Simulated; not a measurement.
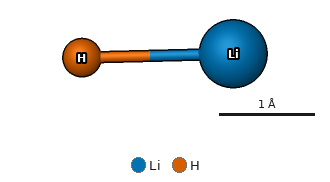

*The structure as given in the input (ball-and-stick view, seen at a tilt). Sticks mark near contacts.*

Bond lengths as drawn: H–Li 1.60 Å.

## Run report: LiH, single-point calculation

The run: single-point calculation of LiH. Method and program: NEVPT2/def2-mTZVP, RHF.

The input
```yaml
crystal:
  periodic: [false, false, false]
  atoms:
    - {symbol: Li, position_ang: [0.000000, 0.000000, 0.000000]}
    - {symbol: H, position_ang: [0.000000, 0.000000, 1.595700]}
basis:
  gaussian:
    orbitals: def2-mTZVP
correlation:
  method: sc_nevpt2
  active_space: {window: {electrons: 4, orbitals: 4}}
```

Machine: 1 thread of Arm Neoverse V1, 24 GiB of memory available, shared host.

Command:
```bash
dft run input.yaml --threads 1 --pin off --max-ram 2610MiB --events-out events.jsonl --progress --plain --runs-dir runs
```

What the program printed
```
Functional definition: HF
  name "HF"
  exchange = exact_x
  correlation = 0
138 factors; integrals over basis functions are off by at most 7.8e-5 eV
mean field evaluation 1: about -217.0716 eV, gradient 5.6e0 eV
mean field evaluation 2: about -217.0735 eV, gradient 5.6e0 eV
mean field evaluation 4: about -217.2442 eV, gradient 2.2e-1 eV
mean field evaluation 8: about -217.2451 eV, gradient 1.5e-6 eV
mean field -217.24507045 eV, -7.9836090850 hartree, gradient 7.2e-6 eV, S^2 0.000000; 0 other end points of the search recorded, 0 dependent functions left out
reference -217.24507045 eV, -7.9836090850 hartree; 2, 2 occupied and 9, 9 virtual orbitals, 138 factors
state -218.07125315 eV, -8.0139707392 hartree
state -218.07125315 eV, -8.0139707392 hartree; corrected -218.13514275 eV, -8.0163186389 hartree
Total energy: -218.13514275 eV, -8.0163186389 hartree
```

Summary

```json
{"quantity": "outcome", "value": "converged"}
{"quantity": "total energy", "value": "−8.016319 hartree"}
{"quantity": "SCF energy", "value": "−7.983609 hartree"}
{"quantity": "correlation energy", "value": "−0.032710 hartree"}
{"quantity": "basis functions", "value": "11"}
{"quantity": "SCF solution under orbital rotations", "value": "stable"}
{"quantity": "peak memory", "value": "0.083 GiB"}
```

Cost: the run behind this (2 atoms in its input) took 0.1 s (wall time) on one thread of Arm Neoverse V1. The machine was shared, so the time is rough. The program was a development build.
